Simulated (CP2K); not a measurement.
# Cyclobutane: bond lengths and angles

Cyclobutane (C₄H₈), its geometry optimised with PBE in CP2K. Hydrogen atoms carry no label.

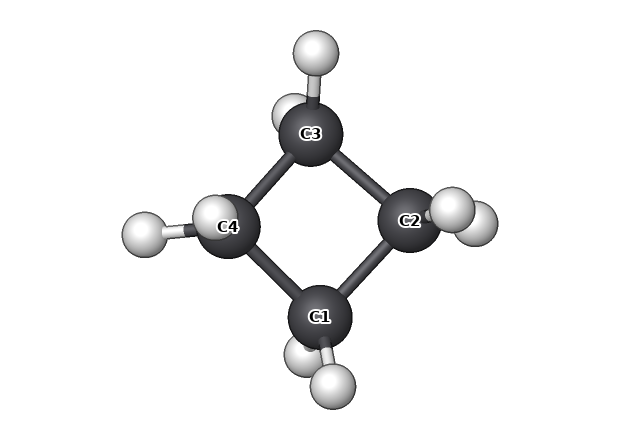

The atoms other than hydrogen don't lie in one plane. All four bonds without hydrogen measure 1.555 Å.

| bond | length (Å) |
| --- | --- |
| C1–C2 | 1.554 |
| C1–C4 | 1.555 |
| C2–C3 | 1.555 |
| C3–C4 | 1.555 |

| angle | degrees |
| --- | --- |
| C2–C1–C4 | 88.5 |
| C1–C2–C3 | 88.4 |
| C2–C3–C4 | 88.5 |
| C1–C4–C3 | 88.4 |

Run time: 75 s on 2 threads of Arm Neoverse V2, shared host (CP2K, relaxation, PBE, C4H8, 12 atoms, basis TZV2P-MOLOPT).
